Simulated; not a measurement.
**SiH₄···CS₂ (SMILES [SiH4].S=C=S): density, localisation and related maps**

```xyz
8

Si   -0.0127   -0.1462   -1.4247
H    -1.1453    0.5177   -0.7318
H     1.0505    0.8498   -1.7108
H    -0.4928   -0.7318   -2.7029
H     0.5328   -1.2253   -0.5635
S    -1.0711   -0.7811    2.7602
C     0.0228    0.2459    2.3821
S     1.1159    1.2709    1.9914
```

Geometry: PBE0-D4/def2-TZVP.

These are results of RKS PBE0-D4/def2-TZVPPD, not measurements.

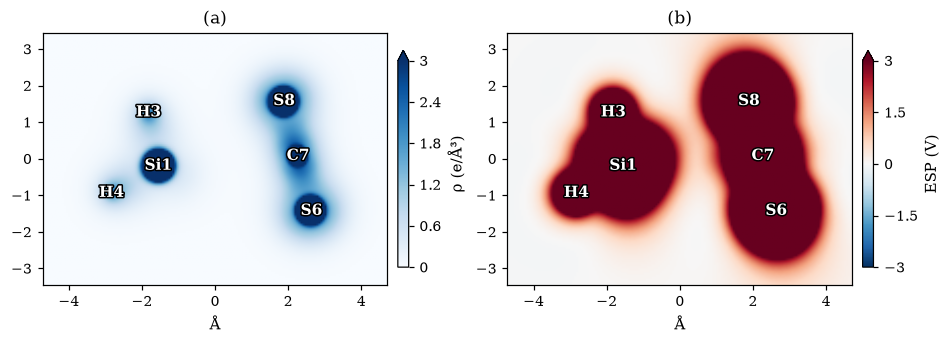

Figure 1. (a) electron density; (b) electrostatic potential on the plane of atoms H3, Si1 and H4.

Describe what can be read from this map.

- The section cuts through Si, H, S and C sites.
- Si1···S8 (3.87 Å): the density falls to about 0.03 e/Å³ on the way: a weak contact between the two molecules.
- C–S (1.55 Å): ρ at the midpoint is about 1.9 e/Å³.
- Si–H (1.48 Å): ρ at the midpoint is about 0.81 e/Å³.
- The potential has no marked negative region in this plane.

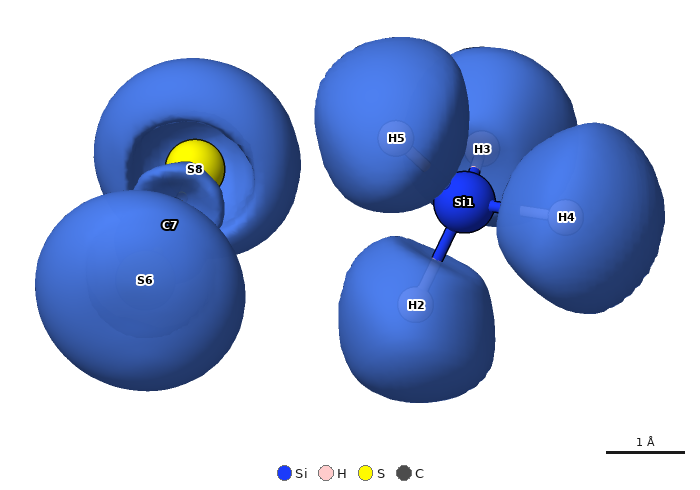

Figure 2. Isosurface of the electron localisation function at 0.8 (blue), seen at an oblique angle. Core shells and regions of very low density are left out.

Where are the electrons localised?

At this value the surface marks out two regions between bonded C–S atoms (shared pairs), four regions around hydrogen nuclei and two rings or bowls of non-bonding electrons around S.


Si1···S8 (3.87 Å): the ELF dips to about 0 between them: a weak contact between the two molecules. C–S (1.55 Å): the ELF peaks at about 0.90 between the atoms (a covalent bond).

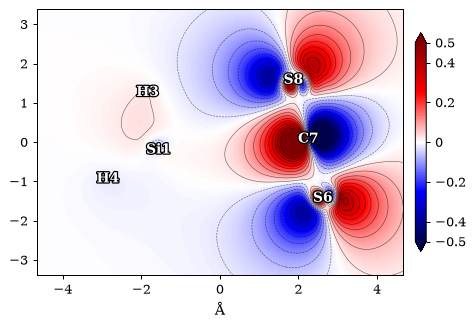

Figure 3. The LUMO on the plane of atoms H3, Si1 and H4 (values in Å⁻³ᐟ²; the overall sign is arbitrary).

Describe this orbital and give its energy.

It lies mainly on S6 (about 35 %), S8 (about 30 %) and C7 (about 30 %). Its energy is −2.09 eV.

Run time: the run behind this (8 atoms in its input) took 3.3 s (wall time) on 4 threads of Arm Neoverse V1. Command: `dft run in.yaml --threads 4 --pin off --events-out ev --progress --plain --max-ram 9574MiB`. The host was shared, and the program was a development build.
